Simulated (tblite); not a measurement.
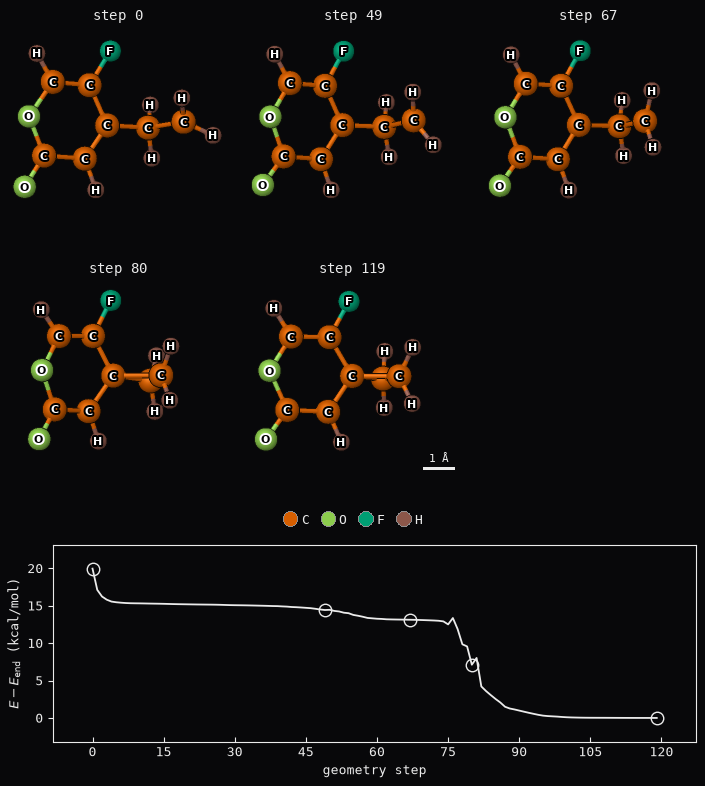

Frames of a relaxation of C7H6FO2 (multiplicity 2), marked on the history of the run. The picture is a ball-and-stick view, seen at a tilt.

Level of theory: GFN2-xTB geometry optimisation, gas phase in tblite. 

Question: What happens along the run?

Answer: The largest move after the best rigid fit is that of an H atom, 1.46 Å. Largest moves by element: H 1.46 Å, C 0.63 Å, O 0.20 Å, F 0.20 Å. Among the contacts that change: C–C 2.487 → 1.542 Å, C–C 1.339 → 1.440 Å, C–O 1.405 → 1.341 Å, C–C 1.480 → 1.419 Å. New bonds form, among them: C–C (2.49 → 1.54 Å). Bond angles that change, for instance: C–C–C 112.3° → 61.4°, C–C–H 106.9° → 119.1°, C–C–H 109.2° → 118.8°. After 119 geometry steps the energy has fallen by 20.0 kcal/mol. From step 0 to 49: an H atom moves most (0.81 Å), energy −5.53 kcal/mol. From step 49 to 67: an H atom moves most (0.57 Å), energy −1.30 kcal/mol. From step 67 to 80: a C atom moves most (0.46 Å), energy −6.01 kcal/mol. From step 80 to 119: an H atom moves most (0.62 Å), energy −7.11 kcal/mol.

```csv
step,"E − E(0), kcal/mol"
0,0.00
1,-2.84
2,-3.73
3,-4.15
4,-4.40
5,-4.49
6,-4.55
7,-4.60
8,-4.62
9,-4.63
10,-4.64
16,-4.72
21,-4.78
27,-4.84
33,-4.91
39,-5.01
44,-5.19
50,-5.50
56,-6.30
62,-6.77
67,-6.83
73,-6.97
79,-10.40
85,-17.42
90,-18.97
96,-19.70
102,-19.90
108,-19.94
113,-19.95
119,-19.95
```

The GFN2-xTB geometry optimisation behind this (16 atoms in its input) took 0.81 s on one thread of Intel Xeon Platinum 8488C, with a peak memory of 0.18 GiB. The host was shared with other jobs, which can slow a run.
